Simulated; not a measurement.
**In2SbAs: properties of a relaxed candidate**

The task, for In2SbAs: compute bands, density of states and charges, tighten the relaxation and test it by its phonons.

Program: an electronic-structure code. Level of theory: DFT PBE, scalar-relativistic, plane waves, PAW. These are calculated values, not measurements.

## 1. The structure to begin with

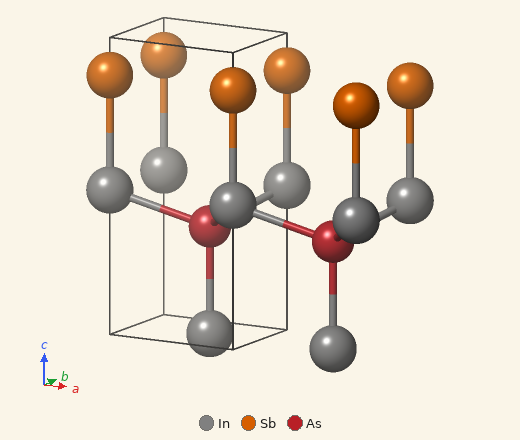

The starting structure, seen slightly off an axis (indium grey, antimony orange, arsenic red). 2×1×1 cells are drawn. Atoms on the faces are drawn again on the opposite ones.

Structure file:

```
In Sb As
1.0
     4.52411    0.00000    0.00000
    -2.26205    3.91799    0.00000
     0.00000    0.00000    7.44951
In Sb As
2 1 1
Direct
  0.00000 0.00000 0.48670
  0.66667 0.33333 0.01521
  0.00000 0.00000 0.87307
  0.66667 0.33333 0.37601
```

The cell was relaxed beforehand at this level, from a generated guess; it needn't be the stable form of this composition. At a tolerance of 0.05 Å it has space group P3m1 (No. 156); it has 33.01 Å³/atom, an uncorrected energy of -0.15 eV/atom over the elements.

## 2. Electronic structure at the relaxed geometry

Input file input.yaml:

```yaml
crystal:
  lattice:
    - [4.5241062008, 0.0, 0.0]
    - [-2.2620531004, 3.9179908993, 0.0]
    - [0.0, 0.0, 7.4495101]
  atoms:
    - { symbol: In, position: [0.0, 0.0, 0.486703] }
    - { symbol: In, position: [0.6666666667, 0.3333333333, 0.015215] }
    - { symbol: Sb, position: [0.0, 0.0, 0.87307] }
    - { symbol: As, position: [0.6666666667, 0.3333333333, 0.376011] }
basis:
  ecutwfc: 420
kpoints:
  mp_grid: { grid: [12, 12, 6] }
  band_path:
    path:
      - [[0.0, 0.0, 0.0], [0.5, 0.0, 0.0], [0.33333333, 0.33333333, 0.0], [0.0, 0.0, 0.0], [0.0, 0.0, 0.5], [0.5, 0.0, 0.5], [0.33333333, 0.33333333, 0.5], [0.0, 0.0, 0.5]]
      - [[0.5, 0.0, 0.5], [0.5, 0.0, 0.0]]
      - [[0.33333333, 0.33333333, 0.5], [0.33333333, 0.33333333, 0.0]]
    npoints: 14
hamiltonian:
  xc: pbe
scf:
  occupations: { method: gaussian, width: 0.1 }
  n_extra_bands: 10
output:
  forces: true
  stress: true
  eigenvalues: true
  populations: true
  dos: { projected: true, de: 0.02, nscf_kmesh: { grid: [15, 15, 8] } }
  bader: true
  write_density: true
  write_potential: true
  elf: true
  volumetric_format: npy
```

On the command line:

```console
$ dft run input.yaml --threads 1 --pin off --max-ram 3072MiB --backend cpu --events-out ev --progress --plain --runs-dir out
```

The log of the run:

```text
Warning: RAYON_NUM_THREADS=1 ignored (pool sized by the plan → 1); use --threads N
scf.n_extra_bands = 10 over 28 filled bands (N_el = 56.0): the run solves 38 bands
Engine: dft, aarch64-unknown-linux-gnu
Pseudopotentials: kind: paw
Pseudopotential: In, paw, valence charge 13, recommended cutoff 420 eV (normal), In.paw
Pseudopotential: Sb, paw, valence charge 15, recommended cutoff 420 eV (normal), Sb.paw
Pseudopotential: As, paw, valence charge 15, recommended cutoff 420 eV (normal), As.paw
Functional definition: PBE
  parameter kappa = 0.804
  parameter beta = 0.06672455060314922
  exchange = pbe_x(kappa = kappa, mu = beta*pi^2/3)
  correlation = pbe_c(beta = beta)
Crystal: 4 atoms, lattice volume = 132.046 Å³
Basis set: ecut = 420 eV, 2575 PW (Γ), exchange–correlation on 64×64×100 points (8 copies of the dense FFT grid, shifted against one another)
Bands: 38, of which v1, the nominal top of the filled ones, is band 28 counted from 1 (27 counted from 0)
Symmetry: 6 space group operations
Space group: P3m1 (ITA 156), of the structure as read, at distance tolerance 5.1e-5 Å
k-points: 100 of 864 (time reversal used)
Non-local potential: In, projectors of the file, l = 0: 2, l = 1: 2, l = 2: 2, l = 3: 2
Non-local potential: Sb, projectors of the file, l = 0: 2, l = 1: 2, l = 2: 2, l = 3: 2
Non-local potential: As, projectors of the file, l = 0: 2, l = 1: 2, l = 2: 3, l = 3: 1
PAW form: soft (Blöchl's): semilocal exchange-correlation on the pseudo side does not see the compensation charge
PAW one-centre angular grid: In, 590 points (default); XC on 64 Gauss nodes
PAW one-centre angular grid: Sb, 590 points (default); XC on 64 Gauss nodes
PAW one-centre angular grid: As, 590 points (default); XC on 64 Gauss nodes
Initial density: superposition of atomic densities (neutral atoms: chi_scale 0, normalization atom), corrected by the library's trained network
Initial wavefunctions: pseudopotential atomic-orbital guess
Functional: x = pbe(κ = 0.804, μ = 0.2195149727645171), c = pbe(β = 0.06672455060314922)
SCF iter   1: F=—  HF=-22536.927036 eV  |F-HF|=—  |Δ(HF+E_count)|=         —  Δρ=2.26e-3  dr2=2.34e-2  ethr=1.77e-3  ⟨swp⟩=8.3  Hψ=18007  notcnv=0  defer=79
preconditioner: auto → Resta (q_TF=auto, 2.365 Å⁻¹)  ε∞=2.7  [insulator: Δε(μ)=0.171 eV  Ē_g=14.797 eV  σ=0.100 eV  W_gap=0.52  n_scr=34 (ndim 8)  ℏωp=19.4 eV  f_vac=0.118  D(μ)=0.13/eV (n_scr^D=0)  ε∞_Penn≈2.7]
SCF iter   2: F=—  HF=-22536.918494 eV  |F-HF|=—  |Δ(HF+E_count)|=   8.54e-3  Δρ=9.83e-4  dr2=2.35e-3  ethr=4.19e-5  ⟨swp⟩=2.2  Hψ=5991  notcnv=0  defer=85
preconditioner: auto → Kerker (q_TF=auto, 2.365 Å⁻¹)  [metal: Δε(μ)=0.056 eV  Ē_g=14.775 eV  σ=0.100 eV  W_gap=0.29  n_scr=34 (ndim 8)  ℏωp=19.4 eV  f_vac=0.115  D(μ)=0.16/eV (n_scr^D=0)]
SCF iter   3: F=—  HF=-22536.918160 eV  |F-HF|=—  |Δ(HF+E_count)|=   3.35e-4  Δρ=4.62e-4  dr2=7.54e-4  ethr=4.20e-6  ⟨swp⟩=2.6  Hψ=6291  notcnv=0  defer=85
SCF iter   4: F=—  HF=-22536.918154 eV  |F-HF|=—  |Δ(HF+E_count)|=   5.59e-6  Δρ=2.06e-4  dr2=1.45e-4  ethr=1.35e-6  ⟨swp⟩=2.0  Hψ=4112  notcnv=0  defer=85
SCF iter   5: F=—  HF=-22536.918199 eV  |F-HF|=—  |Δ(HF+E_count)|=   4.45e-5  Δρ=7.50e-5  dr2=2.15e-5  ethr=2.58e-7  ⟨swp⟩=2.0  Hψ=6259  notcnv=0  defer=85
SCF iter   6: F=—  HF=-22536.918206 eV  |F-HF|=—  |Δ(HF+E_count)|=   7.40e-6  Δρ=4.57e-5  dr2=6.36e-6  ethr=3.85e-8  ⟨swp⟩=2.0  Hψ=6259  notcnv=0  defer=85
SCF iter   7: F=—  HF=-22536.918211 eV  |F-HF|=—  |Δ(HF+E_count)|=   4.93e-6  Δρ=1.34e-5  dr2=6.58e-7  ethr=1.14e-8  ⟨swp⟩=2.0  Hψ=6172  notcnv=0  defer=85
SCF iter   8: F=-22536.918212 eV  HF=-22536.918212 eV  |F-HF|=6.58e-8  |Δ(HF+E_count)|=   7.61e-7  Δρ=4.78e-6  dr2=8.80e-8  ethr=1.79e-10  ⟨swp⟩=13.3  Hψ=27762  notcnv=0
SCF 1 converged in 8 iterations: F = -22536.918212 eV  dr2 = 8.80e-8
NSCF: frozen V_eff on 129 k-points
NSCF: frozen V_eff on 192 k-points
SCF converged after 8 iterations
Free energy (F): -22536.918212 eV
Harris-Foulkes:  -22536.918212 eV  (|F-HF|=6.58e-8)
Internal energy: -22536.917333 eV  (E = F + TS)
E sigma→0 (E₀):  -22536.917772 eV
Entropy (-TS):   -0.000879 eV (-0.220 meV/atom)
Fermi energy:    6.930974 eV
--- Per-component energies (eV) ---
  E_band       = -615.549170
  E_kinetic    = 794.306719
  E_local      = -6697.139297  (includes V_loc(G=0)·N_el)
  E_nonlocal   = 426.503391
  E_hartree    = 3052.441718
  E_xc         = -646.769025
  E_vxc        = -372.131647  (∫ρ·V_xc dr)
  E_paw        = -14721.901929  (= ΣΔE_a)
  E_vpaw       = -871.970373  (= ΣTr[D̂ρ^β])
  E_aug_tail   = 0.000057  (compensation charges beyond the density's cutoff)
  E_ewald      = -4744.358966
  E_smearing   = -0.000879  (= −TS)
  E_closure    = 0.000000  (closes the sum)
  Σ components = -22536.918212   (vs F -22536.918212, Δ=0.00e0)
--- Forces (eV/Å), atoms counted from 1 ---
  atom   1  In     0.00000000     0.00000000    -0.00003789
  atom   2  In    -0.00000000    -0.00000000    -0.00499651
  atom   3  Sb     0.00000000     0.00000000     0.00326318
  atom   4  As    -0.00000000    -0.00000000     0.00174484
  max |Σ_I F_I| component: 2.64e-5 eV/Å
--- Stress (GPa, compression-positive) ---
       -0.000837      -0.000000      -0.000000
       -0.000000      -0.000837      -0.000000
       -0.000000      -0.000000      -0.005223
  P = ⅓ Tr σ = -0.0023 GPa (-0.023 kbar)
--- Band table (eV; the first three rows and the last of 100) ---
  k-point 0: bands = ["-28.4348", "-28.4348", "-28.4264", "-28.4241", "-28.4241", "-21.5246", "-21.5178", "-21.5178", "-21.4994", "-21.4994", "-7.8060", "-7.7560", "-7.7560", "-7.6939", "-7.6939", "-7.5817", "-7.5456", "-7.5456", "-7.4719", "-7.4719", "-4.3541", "-2.7286", "1.3560", "5.6798", "5.6798", "5.8862", "6.6005", "6.9426", "6.9426", "7.5381", "10.0200", "10.0200", "10.3259", "11.4902", "11.4902", "12.9065", "13.9031", "13.9031"]
  k-point 1: bands = ["-28.4348", "-28.4348", "-28.4264", "-28.4241", "-28.4241", "-21.5246", "-21.5178", "-21.5178", "-21.4994", "-21.4994", "-7.8053", "-7.7560", "-7.7560", "-7.6940", "-7.6940", "-7.5824", "-7.5456", "-7.5456", "-7.4719", "-7.4719", "-4.3183", "-2.8237", "1.5942", "5.1924", "5.7150", "5.7150", "6.8702", "6.8761", "6.8761", "7.8819", "10.1048", "10.1048", "10.2197", "11.3542", "11.3542", "13.1137", "13.5590", "14.0915"]
  k-point 2: bands = ["-28.4348", "-28.4348", "-28.4264", "-28.4241", "-28.4241", "-21.5246", "-21.5178", "-21.5178", "-21.4994", "-21.4994", "-7.8039", "-7.7560", "-7.7560", "-7.6941", "-7.6941", "-7.5837", "-7.5455", "-7.5455", "-7.4720", "-7.4720", "-4.2350", "-3.0155", "2.2264", "4.1518", "5.7978", "5.7978", "6.7338", "6.7338", "7.0568", "8.2745", "10.3336", "10.3336", "10.4142", "11.0343", "11.0343", "12.5629", "13.4858", "14.5770"]
  k-point 99: bands = ["-28.4348", "-28.4347", "-28.4262", "-28.4242", "-28.4241", "-21.5233", "-21.5181", "-21.5177", "-21.4984", "-21.4982", "-7.8369", "-7.7613", "-7.7366", "-7.6975", "-7.6923", "-7.5948", "-7.5365", "-7.5261", "-7.4772", "-7.4768", "-3.2877", "-1.7759", "1.1863", "1.3317", "3.7628", "4.0852", "5.2553", "5.5762", "8.4664", "8.5393", "10.7960", "11.2237", "11.2732", "12.3701", "12.6955", "13.3331", "13.6746", "13.9512"]
--- Löwdin populations: 4 sites ---
  site symbol       q [e]
     0     In     12.7779
     1     In     12.9558
     2     Sb     14.9565
     3     As     15.2349
  spilling = 0.001338 (of n_electrons = 56.000000)
--- Bader charges: 4 sites ---
  site symbol  charge [e]  shift [e]
     0     In      0.6793     0.0006
     1     In      0.5204     0.0007
     2     Sb     -0.4820     0.0003
     3     As     -0.7177     0.0010
  estimated error of the sums over rays = 2.9e-4 e
```

Run time: 4 min. Hardware: 1 thread of Arm Neoverse V1, shared host; peak memory 0.84 GiB.

Per atom:

| atom | Löwdin electrons | Bader charge (e) | Bader volume (Å³) |
| --- | --- | --- | --- |
| In1 | 12.78 | +0.68 | 27.6 |
| In2 | 12.96 | +0.52 | 27.4 |
| Sb3 | 14.96 | -0.48 | 41.2 |
| As4 | 15.23 | -0.72 | 35.8 |

From bands.tsv, the levels nearest the Fermi level at the path's corners, in eV from the Fermi level:

| point | band 25 | band 26 | band 27 | band 28 | band 29 | band 30 | band 31 | band 32 |
| --- | --- | --- | --- | --- | --- | --- | --- | --- |
| Γ | -1.25 | -1.04 | -0.33 | 0.01 | 0.01 | 0.61 | 3.09 | 3.09 |
| M | -3.28 | -2.32 | -1.93 | -1.01 | 1.08 | 1.65 | 3.23 | 3.99 |
| K | -3.57 | -2.52 | -2.40 | -2.22 | 2.22 | 3.15 | 3.49 | 4.68 |
| Γ | -1.25 | -1.04 | -0.33 | 0.01 | 0.01 | 0.61 | 3.09 | 3.09 |
| A | -1.08 | -1.08 | -0.28 | -0.28 | 0.20 | 1.39 | 3.69 | 3.69 |
| L | -2.04 | -2.00 | -1.75 | -1.45 | 0.82 | 1.09 | 2.54 | 2.75 |
| H | -3.17 | -2.85 | -1.68 | -1.35 | 1.53 | 1.61 | 3.87 | 4.29 |
| A | -1.08 | -1.08 | -0.28 | -0.28 | 0.20 | 1.39 | 3.69 | 3.69 |
| L | -2.04 | -2.00 | -1.75 | -1.45 | 0.82 | 1.09 | 2.54 | 2.75 |
| M | -3.28 | -2.32 | -1.93 | -1.01 | 1.08 | 1.65 | 3.23 | 3.99 |
| H | -3.17 | -2.85 | -1.68 | -1.35 | 1.53 | 1.61 | 3.87 | 4.29 |
| K | -3.57 | -2.52 | -2.40 | -2.22 | 2.22 | 3.15 | 3.49 | 4.68 |

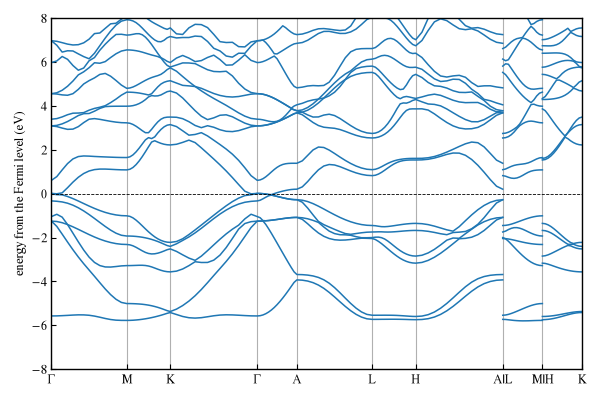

Bands along the path. Deeper bands lie below the window drawn.

Counts of states by energy window (eV from the Fermi level), total and by projection:

```csv
from,to,total,In 5s,In 5p,Sb 5p,As 4p
-8,-7,0.00,0.00,0.00,0.00,0.00
-7,-6,0.00,0.00,0.00,0.00,0.00
-6,-5,2.45,1.19,0.12,0.47,0.55
-5,-4,1.00,0.40,0.06,0.20,0.21
-4,-3,1.10,0.15,0.31,0.21,0.35
-3,-2,2.85,0.10,0.93,0.66,1.08
-2,-1,3.67,0.06,1.01,1.33,1.20
-1,0,0.93,0.01,0.20,0.52,0.19
0,1,0.42,0.11,0.12,0.04,0.09
1,2,2.47,0.64,0.70,0.32,0.40
2,3,1.69,0.32,0.60,0.28,0.25
3,4,3.56,0.22,1.90,0.46,0.38
4,5,2.96,0.11,1.59,0.35,0.31
5,6,2.77,0.08,1.19,0.31,0.28
```

Below -8 eV lie 44 or so more states.

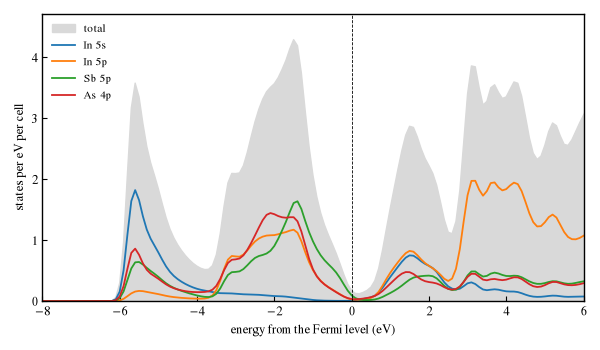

Total and projected density of states, smoothed over about 0.40 eV.

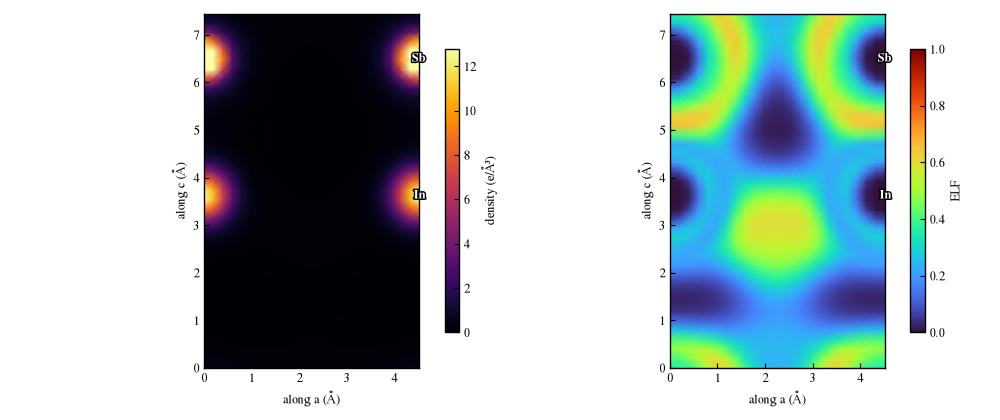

Density (left) and ELF (right) in a lattice plane of the grid's cell (edges 4.52 and 7.45 Å, at 0.000 of the third edge), which holds In and Sb. Only atoms in the plane are labelled; the density scale stops at 12.78 e/Å³. Both are smooth fields of the valence electrons: close to the nuclei they are not physical.

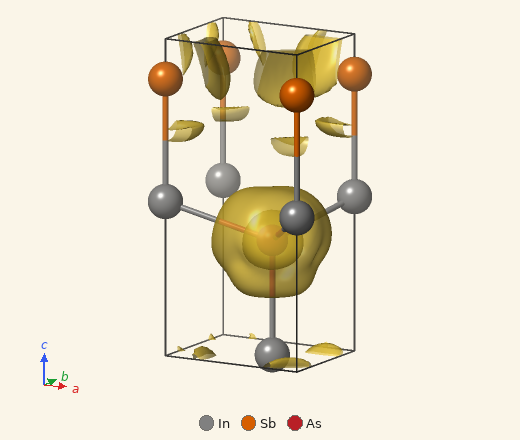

Surface of ELF = 0.60, drawn in one cell.

The highest ELF values outside the cores: 0.75 on the As–In line, 1.1 Å from As; 0.66 on the Sb–In line, 1.3 Å from Sb; 0.65 beside Sb, off the lines to its neighbours, 1.3 Å from Sb.

## 3. A further run, with the input changed

Input file input.yaml:

```yaml
crystal:
  lattice:
    - [4.5241062008, 0.0, 0.0]
    - [-2.2620531004, 3.9179908993, 0.0]
    - [0.0, 0.0, 7.4495101]
  atoms:
    - { symbol: In, position: [0.0, 0.0, 0.486703] }
    - { symbol: In, position: [0.6666666667, 0.3333333333, 0.015215] }
    - { symbol: Sb, position: [0.0, 0.0, 0.87307] }
    - { symbol: As, position: [0.6666666667, 0.3333333333, 0.376011] }
basis:
  ecutwfc: 420
kpoints:
  mp_grid: { grid: [1, 1, 1] }
hamiltonian:
  xc: pbe
scf:
  occupations: { method: gaussian, width: 0.1 }
  max_iter: 60
output:
  forces: true
  eigenvalues: true
  stress: true
```

On the command line:

```console
$ dft run input.yaml --threads 1 --pin off --max-ram 3072MiB --backend cpu --events-out ev --progress --plain --runs-dir out
```

The log of the run, shortened:

```text
Warning: RAYON_NUM_THREADS=1 ignored (pool sized by the plan → 1); use --threads N
[...]
Pseudopotentials: kind: paw
Pseudopotential: In, paw, valence charge 13, recommended cutoff 420 eV (normal), In.paw
Pseudopotential: Sb, paw, valence charge 15, recommended cutoff 420 eV (normal), Sb.paw
Pseudopotential: As, paw, valence charge 15, recommended cutoff 420 eV (normal), As.paw
Functional definition: PBE
[...]
Crystal: 4 atoms, lattice volume = 132.046 Å³
Basis set: ecut = 420 eV, 2575 PW (Γ), exchange–correlation on 64×64×100 points (8 copies of the dense FFT grid, shifted against one another)
Bands: 34, of which v1, the nominal top of the filled ones, is band 28 counted from 1 (27 counted from 0)
Symmetry: 6 space group operations
Space group: P3m1 (ITA 156), of the structure as read, at distance tolerance 5.1e-5 Å
k-points: 1
[...]
SCF iter   1: F=—  HF=-22523.179967 eV  |F-HF|=—  |Δ(HF+E_count)|=         —  Δρ=3.37e-2  dr2=7.92e0  ethr=1.77e-3  ⟨swp⟩=8.0  Hψ=151  notcnv=0
[...]
SCF iter  20: F=-22522.382053 eV  HF=-22522.382053 eV  |F-HF|=3.65e-8  |Δ(HF+E_count)|=   8.18e-9  Δρ=4.77e-6  dr2=6.30e-8  ethr=1.79e-10  ⟨swp⟩=3.0  Hψ=118  notcnv=0
[...]
SCF converged after 20 iterations
Free energy (F): -22522.382053 eV
[...]
E sigma→0 (E₀):  -22522.306712 eV
Entropy (-TS):   -0.150683 eV (-37.671 meV/atom)
Fermi energy:    7.299779 eV
[...]
--- Forces (eV/Å), atoms counted from 1 ---
  atom   1  In     0.00000000    -0.00000000     0.85600316
  atom   2  In     0.00000000     0.00000000     3.12278586
  atom   3  Sb    -0.00000000     0.00000000    -2.37269377
  atom   4  As    -0.00000000     0.00000000    -1.60619181
[...]
--- Stress (GPa, compression-positive) ---
       31.685406       0.000000       0.000000
        0.000000      31.685406      -0.000000
        0.000000      -0.000000      15.112554
  P = ⅓ Tr σ = 26.1611 GPa (261.611 kbar)
--- Band table (eV) ---
[...]
```

It took 1.9 s on 1 thread of Arm Neoverse V1, shared host; peak memory 0.32 GiB.

## 4. Checking the result

This run ends as converged. It gives a pressure of 26 GPa and a largest force of 3.1 eV/Å, far from the sound run.

In the input, kpoints.mp_grid.grid is [1, 1, 1]. The zone is sampled at a single point, which suits only large cells or molecules.

The way back: set kpoints.mp_grid.grid to [12, 12, 6].

| run | ending | energy change | pressure (GPa) | gap (eV) | force (eV/Å) | cycles | time |
| --- | --- | --- | --- | --- | --- | --- | --- |
| step 2 | converged | 0 | 0.0 | 0.00 | 0.00 | 8 | 4 min |
| altered | converged | +3.63 eV/atom | 26.2 | 0.00 | 3.12 | 20 | 1.9 s |

Changing the k-point mesh moves the energy by +3.63 eV/atom, and the pressure goes from 0.0 to 26.2 GPa and the largest force goes from 0.00 to 3.12 eV/Å. Sampling errors of the energy have no fixed sign.

(Continued in part 2 of 2.)
